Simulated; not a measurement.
## Re-Ti stack of (111) layers: lattice stability ahead of a resistivity run

The plan: relax Re-Ti stack of (111) layers, check its phonons, and, if the lattice is stable, compute its Eliashberg function and ρ(T).

Method: DFT PBEsol, scalar-relativistic, plane waves, PAW; PAW set soft_1.

## (1) The structure

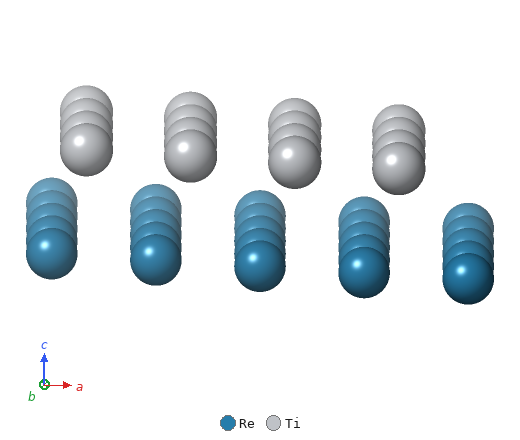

Start, viewed nearly edge on; rhenium blue, titanium light grey. 4×4×1 cells are drawn. Some periodic images of atoms are drawn too.

The cell holds 2 atoms: 1 Re and 1 Ti. Cell: a = 2.923 Å, b = 2.923 Å, c = 13.386 Å, α = 90.0°, β = 90.0°, γ = 120.0°. Vacuum lies along c.

Coordinates:

```cif
data_structure
_symmetry_space_group_name_H-M 'P 1'
_symmetry_Int_Tables_number 1
_cell_length_a 2.9226
_cell_length_b 2.9227
_cell_length_c 13.3863
_cell_angle_alpha 90.000
_cell_angle_beta 90.000
_cell_angle_gamma 120.000
_cell_volume 99.03
loop_
_atom_site_label
_atom_site_type_symbol
_atom_site_fract_x
_atom_site_fract_y
_atom_site_fract_z
_atom_site_occupancy
Re1 Re 0.00000 0.00000 0.41087 1
Ti2 Ti 0.33333 0.66667 0.58913 1
```

## (2) Rough relaxation

Large forces or a large pressure at the start call for a first relaxation with loose thresholds.

The input, input.yaml:

```yaml
crystal:
  lattice:
    - [2.92265, 0.0, 0.0]
    - [-1.46133, 2.53109, 0.0]
    - [0.0, 0.0, 13.38634]
  atoms:
    - { symbol: Re, position: [0.0, 0.0, 0.41086669] }
    - { symbol: Ti, position: [0.33333333, 0.66666667, 0.58913331] }
  periodic: [true, true, false]
kpoints:
  mp_grid: { grid: [9, 9, 1] }
hamiltonian:
  xc: pbesol
  pseudopotentials: { kind: paw, paw: { folder: soft_1 }, xc_functional: pbe }
scf:
  occupations: { method: gaussian, width: 0.1 }
output:
  forces: true
  stress: true
  eigenvalues: true
relax:
  adjacent_minimum: "off"
  f_tol: 0.05
  max_steps: 80
  cell: { stress_2d_tol: 0.02 }
```

Command:

```
> dft run input.yaml --threads 4 --pin off --max-ram 12288MiB --backend cpu --events-out ev --progress --plain --runs-dir out
```

Numbers of over 12 decimals in the logs are rounded to 6 here.

What it wrote:

```text
Warning: crystal.periodic: the lattice vector that does not repeat stood 0.000° off the slab's normal, 13.386 Å along it as the deck builds it. The run solves the slab on a vector along the normal, 28.573 Å long, with every atom where it was (on the deck's vector they left 11.00 Å outside them, and the widest stretch free of ions among them is 2.39 Å). A fractional position that the run reports is one of the run's ce [...]
The last accepted step is kept in <dir> (removed where the run ends without a failure and the disk answers)
crystal.periodic: the lattice vector that does not repeat stood 0.000° off the slab's normal, 13.386 Å along it as the deck builds it. The run solves the slab on a vector along the normal, 28.573 Å long, with every atom where it was (on the deck's vector they left 11.00 Å outside them, and the widest stretch free of ions among them is 2.39 Å). A fractional position that the run reports is one of the run's cell, which [...]
Engine: dft, aarch64-unknown-linux-gnu
Pseudopotentials: kind: paw
Pseudopotential: Re, paw, valence charge 15, recommended cutoff 420 eV (normal), soft_1/Re.paw
Pseudopotential: Ti, paw, valence charge 12, recommended cutoff 420 eV (normal), soft_1/Ti.paw
Functional definition: PBEsol
  exchange = pbesol_x
  correlation = pbesol_c
Crystal: 2 atoms, lattice volume = 211.366 Å³
Basis set: ecut = 420 eV, 4091 PW (Γ), exchange–correlation on 40×40×384 points (8 copies of the dense FFT grid, shifted against one another)
Bands: 18, of which v1, the nominal top of the filled ones, is band 14 counted from 1 (13 counted from 0)
Symmetry: 6 space group operations
Space group: P3m1 (ITA 156), of the structure as read, at distance tolerance 6.0e-5 Å
k-points: 12 of 81 (time reversal used)
Non-local potential: Re, projectors of the file, l = 0: 3, l = 1: 2, l = 2: 2, l = 3: 1
Non-local potential: Ti, projectors of the file, l = 0: 3, l = 1: 2, l = 2: 3, l = 3: 1
PAW form: soft (Blöchl's): semilocal exchange-correlation on the pseudo side does not see the compensation charge
PAW frozen core: Re, regenerated for the run's functional, and the local potential with it (the file was generated under x = pbe(κ = 0.804, μ = 0.219515), c = pbe(β = 0.066725))
PAW frozen core: Ti, regenerated for the run's functional, and the local potential with it (the file was generated under x = pbe(κ = 0.804, μ = 0.219515), c = pbe(β = 0.066725))
PAW one-centre angular grid: Re, 590 points (default); XC on 64 Gauss nodes
PAW one-centre angular grid: Ti, 590 points (default); XC on 64 Gauss nodes
Initial density: superposition of atomic densities (neutral atoms: chi_scale 0, normalization atom)
Initial wavefunctions: pseudopotential atomic-orbital guess
Functional: x = pbesol(κ = 0.804, μ = 0.123457), c = pbesol(β = 0.046)
SCF iter   1: F=—  HF=-13210.419217 eV  |F-HF|=—  |Δ(HF+E_count)|=         —  Δρ=2.62e-2  dr2=6.17e0  ethr=3.10e-3  ⟨swp⟩=12.4  Hψ=1775  notcnv=0
preconditioner: auto → LDOS  [insulator: Δε(μ)=0.173 eV  Ē_g=3.613 eV  σ=0.100 eV  W_gap=0.55  n_scr=16 (ndim 8)  ℏωp=8.5 eV  f_vac=0.739  D(μ)=1.95/eV (n_scr^D=10)  ε∞_Penn≈6.5  β→1.0]
SCF iter   2: F=—  HF=-13210.473122 eV  |F-HF|=—  |Δ(HF+E_count)|=   5.39e-2  Δρ=2.80e-2  dr2=1.14e1  ethr=3.10e-3  ⟨swp⟩=5.3  Hψ=765  notcnv=0  defer=1
SCF iter   3: F=—  HF=-13209.106680 eV  |F-HF|=—  |Δ(HF+E_count)|=    1.37e0  Δρ=5.04e-3  dr2=1.54e-1  ethr=3.10e-3  ⟨swp⟩=4.2  Hψ=664  notcnv=0
SCF iter   4: F=—  HF=-13209.110528 eV  |F-HF|=—  |Δ(HF+E_count)|=   3.85e-3  Δρ=2.26e-3  dr2=1.11e-2  ethr=5.71e-4  ⟨swp⟩=3.2  Hψ=434  notcnv=0  defer=1
SCF iter   5: F=—  HF=-13209.110252 eV  |F-HF|=—  |Δ(HF+E_count)|=   2.75e-4  Δρ=1.00e-3  dr2=2.00e-3  ethr=4.10e-5  ⟨swp⟩=4.0  Hψ=521  notcnv=0
SCF iter   6: F=—  HF=-13209.111045 eV  |F-HF|=—  |Δ(HF+E_count)|=   7.92e-4  Δρ=4.44e-4  dr2=5.71e-4  ethr=7.40e-6  ⟨swp⟩=3.2  Hψ=379  notcnv=0
SCF iter   7: F=—  HF=-13209.111077 eV  |F-HF|=—  |Δ(HF+E_count)|=   3.19e-5  Δρ=1.56e-4  dr2=5.15e-5  ethr=2.12e-6  ⟨swp⟩=3.4  Hψ=423  notcnv=0
SCF iter   8: F=—  HF=-13209.111219 eV  |F-HF|=—  |Δ(HF+E_count)|=   1.42e-4  Δρ=4.38e-5  dr2=4.03e-6  ethr=1.91e-7  ⟨swp⟩=3.4  Hψ=397  notcnv=0
SCF iter   9: F=—  HF=-13209.111221 eV  |F-HF|=—  |Δ(HF+E_count)|=   2.86e-6  Δρ=1.36e-5  dr2=2.42e-7  ethr=1.49e-8  ⟨swp⟩=3.9  Hψ=447  notcnv=0
SCF iter  10: F=-13209.111222 eV  HF=-13209.111222 eV  |F-HF|=5.30e-8  |Δ(HF+E_count)|=   2.35e-7  Δρ=5.51e-6  dr2=6.76e-8  ethr=3.70e-10  ⟨swp⟩=11.4  Hψ=1421  notcnv=0
SCF 1 converged in 10 iterations: F = -13209.111222 eV  dr2 = 6.76e-8
  greatest PAW one-centre occupation: 0.999 electrons in one spin orbital (limit 2), on the Re atom at site 0 (counted from 0), in its partial waves of l = 0
relax step   1: F+E_penalty+E_count = -13209.11122178 eV  Δ(F+E_penalty+E_count) = +0.000e0 eV  max|allowed force component| = 1.532e0 eV/Å  Δτ_max = 0.0000 Å  P = -19.268 N/m  Ω = 211.366 Å³  fix = [c, alpha, beta]  reactions: c -0.000 N/m  (10 SCF iters, dr2 threshold 1.00e-7 eV, accepted)
Crystal: 2 atoms, lattice volume = 193.344 Å³
Basis set: ecut = 420 eV, 3839 PW (Γ), exchange–correlation on 40×40×384 points (8 copies of the dense FFT grid, shifted against one another)
Initial density: handed on by an earlier stage of this run
Initial wavefunctions: those handed on with the density
SCF iter   1: F=—  HF=-13210.062288 eV  |F-HF|=—  |Δ(HF+E_count)|=         —  Δρ=1.84e-2  dr2=2.07e0  ethr=3.10e-3  ⟨swp⟩=11.5  Hψ=1711  notcnv=0
preconditioner: auto → LDOS  [metal: Δε(μ)=0.012 eV  Ē_g=4.128 eV  σ=0.100 eV  W_gap=0.07  n_scr=16 (ndim 8)  ℏωp=8.9 eV  f_vac=0.767  D(μ)=5.90/eV (n_scr^D=20)  β→1.0]
SCF iter   2: F=—  HF=-13209.906508 eV  |F-HF|=—  |Δ(HF+E_count)|=   1.56e-1  Δρ=1.46e-2  dr2=1.43e0  ethr=3.10e-3  ⟨swp⟩=4.6  Hψ=668  notcnv=0  defer=2
SCF iter   3: F=—  HF=-13209.748441 eV  |F-HF|=—  |Δ(HF+E_count)|=   1.58e-1  Δρ=3.49e-3  dr2=7.15e-2  ethr=3.10e-3  ⟨swp⟩=3.1  Hψ=459  notcnv=0  defer=2
SCF iter   4: F=—  HF=-13209.746849 eV  |F-HF|=—  |Δ(HF+E_count)|=   1.59e-3  Δρ=1.33e-3  dr2=5.87e-3  ethr=2.65e-4  ⟨swp⟩=2.2  Hψ=414  notcnv=0  defer=2
SCF iter   5: F=—  HF=-13209.747593 eV  |F-HF|=—  |Δ(HF+E_count)|=   7.43e-4  Δρ=5.45e-4  dr2=5.64e-4  ethr=2.17e-5  ⟨swp⟩=3.2  Hψ=410  notcnv=0  defer=2
SCF iter   6: F=—  HF=-13209.747871 eV  |F-HF|=—  |Δ(HF+E_count)|=   2.78e-4  Δρ=2.05e-4  dr2=5.90e-5  ethr=2.09e-6  ⟨swp⟩=3.4  Hψ=367  notcnv=0  defer=2
SCF iter   7: F=—  HF=-13209.748013 eV  |F-HF|=—  |Δ(HF+E_count)|=   1.42e-4  Δρ=7.57e-5  dr2=7.04e-6  ethr=2.19e-7  ⟨swp⟩=3.5  Hψ=452  notcnv=0  defer=2
[...]
SCF 3 converged in 9 iterations: F = -13209.883755 eV  dr2 = 3.19e-8
relax step   3: F+E_penalty+E_count = -13209.88375464 eV  Δ(F+E_penalty+E_count) = -1.357e-1 eV  max|allowed force component| = 7.843e-1 eV/Å  Δτ_max = 0.0672 Å  P = -6.875 N/m  Ω = 190.679 Å³  energy of the carried Pulay correction = +8.181e-4 eV  fix = [c, alpha, beta]  reactions: c -0.000 N/m  (9 SCF iters, dr2 threshold 2.00e-7 eV, accepted)
[...]
relax step   4: F+E_penalty+E_count = -13209.95483856 eV  Δ(F+E_penalty+E_count) = -7.108e-2 eV  max|allowed force component| = 9.327e-1 eV/Å  Δτ_max = 0.1546 Å  P = -9.344 N/m  Ω = 184.085 Å³  energy of the carried Pulay correction = +1.097e-3 eV  fix = [c, alpha, beta]  reactions: c -0.000 N/m  (9 SCF iters, dr2 threshold 2.00e-7 eV, accepted)
[...]
relax step   5: F+E_penalty+E_count = -13210.10521219 eV  Δ(F+E_penalty+E_count) = -1.504e-1 eV  max|allowed force component| = 3.277e-1 eV/Å  Δτ_max = 0.0325 Å  P = -2.099 N/m  Ω = 175.697 Å³  energy of the carried Pulay correction = +1.465e-3 eV  fix = [c, alpha, beta]  reactions: c -0.000 N/m  (8 SCF iters, dr2 threshold 2.00e-7 eV, accepted)
[...]
relax step   6: F+E_penalty+E_count = -13210.11522356 eV  Δ(F+E_penalty+E_count) = -1.001e-2 eV  max|allowed force component| = 9.060e-2 eV/Å  Δτ_max = 0.0265 Å  P = +0.311 N/m  Ω = 174.028 Å³  energy of the carried Pulay correction = +1.541e-3 eV  fix = [c, alpha, beta]  reactions: c +0.000 N/m  (8 SCF iters, dr2 threshold 2.00e-7 eV, accepted)
[...]
relax step   7: F+E_penalty+E_count = -13210.11578435 eV  Δ(F+E_penalty+E_count) = -5.608e-4 eV  max|allowed force component| = 9.293e-3 eV/Å  Δτ_max = 0.0068 Å  P = +0.025 N/m  Ω = 174.077 Å³  energy of the carried Pulay correction = +1.538e-3 eV  fix = [c, alpha, beta]  reactions: c +0.000 N/m  (6 SCF iters, dr2 threshold 2.00e-7 eV, accepted)
[...]
relax step   8: F+E_penalty+E_count = -13210.11578988 eV  Δ(F+E_penalty+E_count) = -5.524e-6 eV  max|allowed force component| = 1.380e-4 eV/Å  Δτ_max = 0.0009 Å  P = -0.017 N/m  Ω = 174.154 Å³  energy of the carried Pulay correction = +1.535e-3 eV  fix = [c, alpha, beta]  reactions: c -0.000 N/m  (7 SCF iters, dr2 threshold 1.03e-9 eV, accepted)
Basis set: ecut = 420 eV, 3473 PW (Γ), exchange–correlation on 36×36×384 points (8 copies of the dense FFT grid, shifted against one another)
Initial wavefunctions: pseudopotential atomic-orbital guess (no wavefunctions were taken with the density)
iter 1 solved again at ethr=1.28e-7 eV; its pass at ethr=3.10e-3 eV (dr2=3.46e-5 eV) is discarded
SCF iter   1: F=—  HF=-13210.113923 eV  |F-HF|=—  |Δ(HF+E_count)|=         —  Δρ=1.33e-4  dr2=4.38e-6  ethr=1.28e-7  ⟨swp⟩=7.2  Hψ=2954  notcnv=0
preconditioner: auto → LDOS  [metal: Δε(μ)=0.032 eV  Ē_g=4.208 eV  σ=0.100 eV  W_gap=0.18  n_scr=18 (ndim 8)  ℏωp=9.3 eV  f_vac=0.750  D(μ)=3.88/eV (n_scr^D=18)  β→1.0]
SCF iter   2: F=—  HF=-13210.113956 eV  |F-HF|=—  |Δ(HF+E_count)|=   3.37e-5  Δρ=4.04e-5  dr2=1.37e-5  ethr=1.62e-8  ⟨swp⟩=2.8  Hψ=428  notcnv=0
SCF iter   3: F=—  HF=-13210.113950 eV  |F-HF|=—  |Δ(HF+E_count)|=   6.26e-6  Δρ=9.67e-6  dr2=1.53e-6  ethr=1.62e-8  ⟨swp⟩=3.2  Hψ=366  notcnv=0
SCF iter   4: F=—  HF=-13210.113952 eV  |F-HF|=—  |Δ(HF+E_count)|=   1.36e-6  Δρ=1.34e-5  dr2=7.01e-7  ethr=5.65e-9  ⟨swp⟩=3.7  Hψ=355  notcnv=0
SCF iter   5: F=—  HF=-13210.113952 eV  |F-HF|=—  |Δ(HF+E_count)|=   2.02e-8  Δρ=1.41e-6  dr2=3.41e-9  ethr=2.60e-9  ⟨swp⟩=2.5  Hψ=286  notcnv=0
SCF iter   6: F=—  HF=-13210.113952 eV  |F-HF|=—  |Δ(HF+E_count)|=   7.28e-9  Δρ=5.01e-7  dr2=1.02e-9  ethr=1.26e-11  ⟨swp⟩=4.6  Hψ=609  notcnv=0
SCF iter   7: F=—  HF=-13210.113952 eV  |F-HF|=—  |Δ(HF+E_count)|=   3.83e-9  Δρ=1.97e-7  dr2=2.36e-10  ethr=3.77e-12  ⟨swp⟩=3.8  Hψ=477  notcnv=0
SCF iter   8: F=—  HF=-13210.113952 eV  |F-HF|=—  |Δ(HF+E_count)|=  8.44e-10  Δρ=1.51e-7  dr2=9.07e-11  ethr=1.00e-12  ⟨swp⟩=3.8  Hψ=466  notcnv=0
SCF iter   9: F=—  HF=-13210.113952 eV  |F-HF|=—  |Δ(HF+E_count)|=  4.91e-10  Δρ=6.68e-8  dr2=2.57e-11  ethr=1.00e-12  ⟨swp⟩=1.8  Hψ=259  notcnv=0
SCF iter  10: F=-13210.113952 eV  HF=-13210.113952 eV  |F-HF|=2.91e-11  |Δ(HF+E_count)|=  1.02e-10  Δρ=2.23e-8  dr2=1.75e-12  ethr=1.00e-12  ⟨swp⟩=13.5  Hψ=1859  notcnv=0
SCF 9 converged in 10 iterations: F = -13210.113952 eV  dr2 = 1.75e-12
relax step   9: F+E_penalty+E_count = -13210.11395152 eV  Δ(F+E_penalty+E_count) = +1.838e-3 eV  max|allowed force component| = 4.668e-4 eV/Å  Δτ_max = 0.0000 Å  P = -0.011 N/m  Ω = 174.154 Å³  fix = [c, alpha, beta]  reactions: c -0.000 N/m  stress off target by 1.08e-2 N/m on what of the cell is left free  SCF on the basis re-selected at this cell (its energy is not comparable with the rows above)  (10 SCF iters)
basis re-selected at this cell: Δ(F+E_penalty+E_count) = +1.838e-3 eV, ΔP = +0.006 N/m vs the last step (what re-selecting the basis moved, of the pressure what is left beyond the Pulay correction that the steps carried, after the strain that the cell walked since its last selection, with what the two solves' SCF thresholds leave and, on support functions, any second-order correction that the steps lacked; it is no measure of the basis error at this ecutwfc). The dense FFT grid was sized anew with the basis: this SCF ran on 18×18×192 points, the steps before it on 20×20×192, so part of this shift can come from that change (see relax.cell in the input reference). [rest of the remark cut]
SCF converged after 10 iterations
Free energy (F): -13210.113952 eV
Harris-Foulkes:  -13210.113952 eV  (|F-HF|=2.91e-11)
Internal energy: -13210.094565 eV  (E = F + TS)
E sigma→0 (E₀):  -13210.104258 eV
Entropy (-TS):   -0.019386 eV (-9.693 meV/atom)
Fermi energy:    -5.017119 eV
--- Per-component energies (eV) ---
  E_band       = -880.990158
  E_kinetic    = 805.391418
  E_local      = -63507.625414  (includes V_loc(G=0)·N_el)
  E_nonlocal   = 147.075001
  E_hartree    = 31218.516657
  E_xc         = -468.005544
  E_vxc        = -433.057538  (∫ρ·V_xc dr)
  E_paw        = -9594.725026  (= ΣΔE_a)
  E_vpaw       = -329.806837  (= ΣTr[D̂ρ^β])
  E_aug_tail   = -0.000026  (compensation charges beyond the density's cutoff)
  E_ewald      = 28188.905658
  E_core_change = 0.372711  (= ΣΔE_core)
  E_smearing   = -0.019386  (= −TS)
  E_closure    = -0.000000  (closes the sum)
  Σ components = -13210.113952   (vs F -13210.113952, Δ=0.00e0)
--- Forces (eV/Å), atoms counted from 1 ---
  atom   1  Re     0.00000000     0.00000000    -0.00046709
  atom   2  Ti    -0.00000000    -0.00000000     0.00046653
  max |Σ_I F_I| component: 5.53e-7 eV/Å
--- 2D stress c σ (N/m, compression-positive) ---
       -0.010817      -0.000000       0.000000
       -0.000000      -0.010817       0.000000
        0.000000       0.000000      -0.000000
  P = ½ c Tr σ = -0.0108 N/m
--- Band table (eV; the first three rows and the last of 12) ---
  k-point 0: bands = [... 10 lower, -6.8727, -6.2293, -6.2293, -5.4651, -4.8612, -4.0678, -4.0678, -2.6227]
  k-point 1: bands = [... 10 lower, -6.7425, -6.6875, -5.7412, -5.7181, -5.1233, -4.2462, -3.8149, -2.7678]
  k-point 2: bands = [... 10 lower, -7.1961, -6.9621, -6.2529, -5.0110, -4.3114, -4.3092, -3.6354, -2.6358]
  k-point 11: bands = [... 10 lower, -6.8206, -6.8145, -6.8126, -4.8846, -4.8646, -3.4235, -2.5012, -2.0264]
--- Relaxed structure (8 steps of the walk, 8 accepted, 1 SCFs on fresh bases) ---
  F+E_penalty+E_count = -13210.11395152 eV   max|allowed force component| = 4.668e-4 eV/Å   (the final SCF, on the basis selected at the relaxed cell)
  cell:  # Å, volume = 174.1545 Å³
    - [2.652934, 2.6203482642332554e-6, 0]
    - [-1.326470, 2.297507, 0]
    - [0, 0, 28.572675]
  atoms:
    - { symbol: Re, position: [-1.8836620350187595e-17, 1.850371662847244e-17, 0.193412] }
    - { symbol: Ti, position: [0.333333, 0.666667, 0.275090] }
```

It took 18 s on 4 threads of Arm Neoverse V1, shared host; peak memory 0.49 GiB; 64 s of CPU time.

Relaxation path:

```
step  energy less that of the first step (eV)  largest force component (eV/Å)  volume (Å³)
   1                                   0.0000                          1.5316       211.37
   2                                  -0.6368                          0.5663       193.34
   3                                  -0.7725                          0.7843       190.68
   4                                  -0.8436                          0.9327       184.09
   5                                  -0.9940                          0.3277       175.70
   6                                  -1.0040                          0.0906       174.03
   7                                  -1.0046                          0.0093       174.08
   8                                  -1.0046                          0.0001       174.15
  9*                                  -1.0027                          0.0005       174.15
```

Relaxation steps marked * repeat the geometry before them on a plane-wave basis chosen anew for their cell, so energy and pressure can jump there.

Forces are held to the 6 operations that the run works with; a distortion that breaks them can't arise in this run.

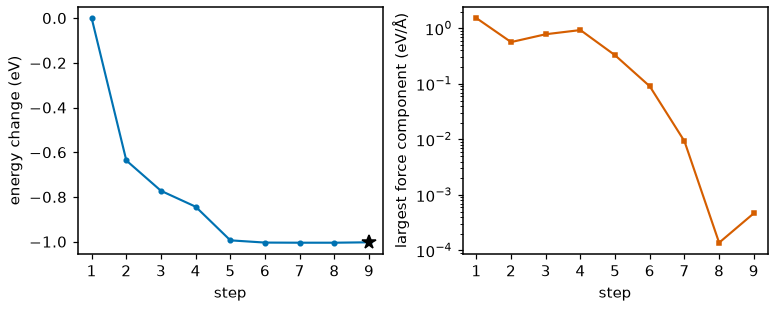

Energy and largest force along the relaxation. Stars mark steps on a basis chosen anew.

```
cell as run  before  after  change
      a (Å)   2.923  2.653  -9.2 %
      b (Å)   2.923  2.653  -9.2 %
```

The atoms that moved most (Å, along periodic axes as changes of fractional coordinates times the final cell, across vacuum about the mean position):

```csv
atom,dx,dy,dz,length
Re1,0.000,0.000,0.026,0.026
Ti2,0.000,0.000,-0.026,0.026
```

Final coordinates:

```xyz
2
Lattice="2.6529 0.0000 0.0000 -1.3265 2.2975 0.0000 0.0000 0.0000 28.5727" Properties=species:S:1:pos:R:3
Re    0.0000    0.0000    5.5263
Ti    0.0000    1.5317    7.8600
```

Numbers from this step:

- metallic on mesh: yes
- gap on the k-mesh: 0 eV

The relaxation ends with a largest force component of 4.7e-4 eV/Å.

## (3) Relaxation

The structure is brought to rest under this functional.

input.yaml, the sections that differ from step 2:

```yaml
crystal:
  lattice:
    - [2.652934468, 2.6203e-06, 0.0]
    - [-1.3264695033, 2.2975073337, 0.0]
    - [0.0, 0.0, 28.5726751719]
  atoms:
    - { symbol: Re, position: [0.0, 0.0, 0.1934117858] }
    - { symbol: Ti, position: [0.3333333333, 0.6666666667, 0.275089673] }
  periodic: [true, true, false]
kpoints:
  mp_grid: { grid: [12, 12, 1] }
relax:
  adjacent_minimum: "off"
  f_tol: 0.005
  max_steps: 80
  cell: { stress_2d_tol: 0.02 }
# hamiltonian, scf, output: as in step 2
```

What it wrote:

```text
[the first part of the log is left out]
  E_xc         = -468.026053
  E_vxc        = -433.094162  (∫ρ·V_xc dr)
  E_paw        = -9594.753372  (= ΣΔE_a)
  E_vpaw       = -329.818962  (= ΣTr[D̂ρ^β])
  E_aug_tail   = -0.000026  (compensation charges beyond the density's cutoff)
  E_ewald      = 28234.875824
  E_core_change = 0.372711  (= ΣΔE_core)
  E_smearing   = -0.019680  (= −TS)
  E_closure    = 0.000000  (closes the sum)
  Σ components = -13210.121706   (vs F -13210.121706, Δ=0.00e0)
--- Forces (eV/Å), atoms counted from 1 ---
[...]
0.013199       0.000000       0.000000
        0.000000       0.013199      -0.000000
        0.000000      -0.000000       0.000000
  P = ½ c Tr σ = 0.0132 N/m
--- Band table (eV; the first three rows and the last of 19) ---
[...]
--- Relaxed structure (3 steps of the walk, 3 accepted, 1 SCFs on fresh bases) ---
[...]
cell:  # Å, volume = 173.8402 Å³
    - [2.650540, 2.617965775277487e-6, 0]
    - [-1.325272, 2.295434, 0]
    - [0, 0, 28.5726751719]
  atoms:
    - { symbol: Re, position: [0, -3.700743415524894e-17, 0.193354] }
    - { symbol: Ti, position: [0.333333, 0.666667, 0.275148] }
```

Wall time 11 s (4 threads); peak memory 0.46 GiB.

Little changed from the start: no atom moved by 0.005 Å and no cell edge by 0.1 %.

(Part 1 of 2 ends here.)

[Logs are printed without paths, hosts, clocks, repeated set-up lines and the standing remarks that a program may print on its own settings, such as how far it seeks lower states.]

[Hosts, paths, dates, database ids (printed as entryN), source tags and the programs' standing remarks are cut or masked in the printed files.]
